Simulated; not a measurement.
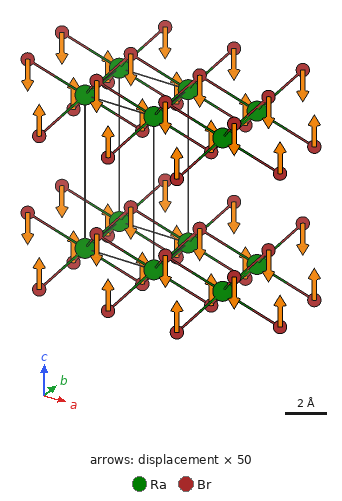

This is a relaxation of crystalline RaBr$_{2}$ (built on the CdI2 type). The starting structure is drawn; orange arrows show the displacements (the part carried along by the change of the cell is left out), magnified 50 times.

Style: ball-and-stick. Shown: the cell of the calculation, repeated 2 × 1 × 1 with one cell outlined, slightly off an axis.

Case: volume × 1.020.

Level of theory: DFT PBE, spin-orbit coupling, plane waves, PAW.

Input
```yaml
crystal:
  lattice:
    - [5.1690134814, 0.0, 0.0]
    - [-2.5845067407, 4.4764969874, 0.0]
    - [0.0, 0.0, 7.8390311901]
  atoms:
    - { symbol: Ra, position: [0.0, 0.0, 0.0] }
    - { symbol: Br, position: [0.3333333333, 0.6666666667, 0.1973998109] }
    - { symbol: Br, position: [0.6666666667, 0.3333333333, 0.8026001891] }
basis:
  ecutwfc: 600
  ecutrho_ratio: 5
kpoints:
  mp_grid: { grid: [6, 6, 4] }
hamiltonian:
  xc: pbe
scf:
  occupations: { method: gaussian, width: 0.05 }
output:
  forces: true
  stress: true
  eigenvalues: true
  populations: true
magnetization:
  noncollinear: true
  spin_orbit: true
relax:
  f_tol: 0.01
  max_steps: 40
  cell: { stress_tol: 0.1, fix: [volume] }
```

**What happened in the run?**

After 4 accepted moves (5 points after the start) the energy has fallen by 1.3 meV per atom. Largest force component: 0.069 eV/Å at the start, 0.00054 eV/Å at the end. Pressure: −0.36 GPa at the start and −0.05 GPa at the end. At 1 point the geometry stayed and the basis and grid were re-selected for the new cell (energy shift of less than 0.05 meV per atom at most each time). The largest moves relative to the cell, 0.033 Å, are those of Br2 and Br3. Br3 goes along +c. Ra stays in place. The drawn cell changes at constant volume: a = b 5.169 → 5.132 Å (−0.7 %), c 7.839 → 7.953 Å (+1.4 %). Among the contacts that change: Ra1–Br2 3.362 → 3.338 Å. The space group stays P-3m1 (No. 164).

Run time: the PBE fixed-volume relaxation with spin-orbit coupling behind this (3 atoms in its input) took 2.3 min (wall time) on 4 threads (processor not recorded). The program was a development build.
